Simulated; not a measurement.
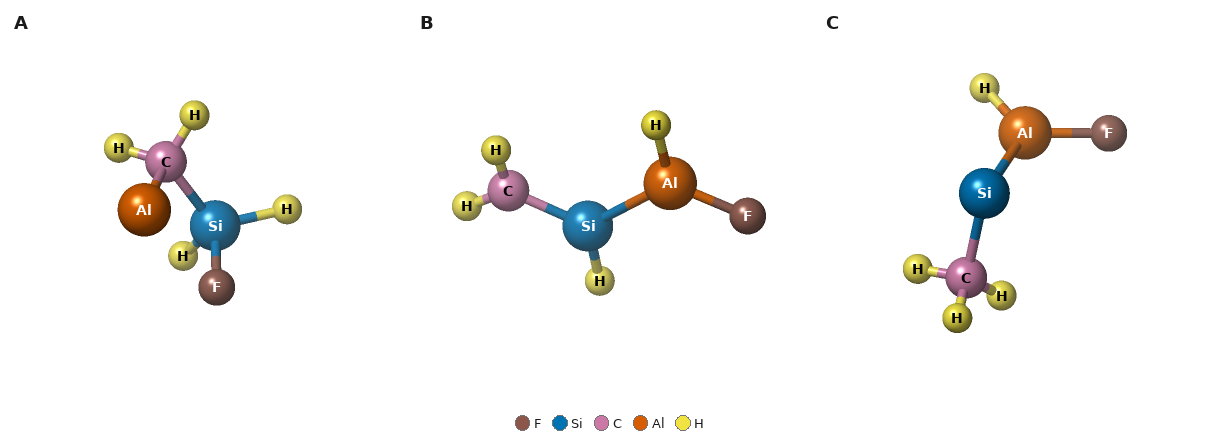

3 stationary structures of one formula. Geometries: PBE-D4/def2-SVP. Electronic energies: PBE-D4/def2-SVP, without zero-point energy. No frequency run is at hand to confirm each as a minimum. Each is one conformer, not always the lowest.

### Which is lowest in energy, and by how much?

A is lowest; B lies 0.433 eV above it (Cs), C lies 0.834 eV above it (C1).

Run times: 3 timed runs behind this (inputs of 8 atoms) needed 11 to 39 s of wall time each, on 2 threads of AMD EPYC 7B13 or AMD EPYC 9R45. The hosts were shared, and the program was a development build.
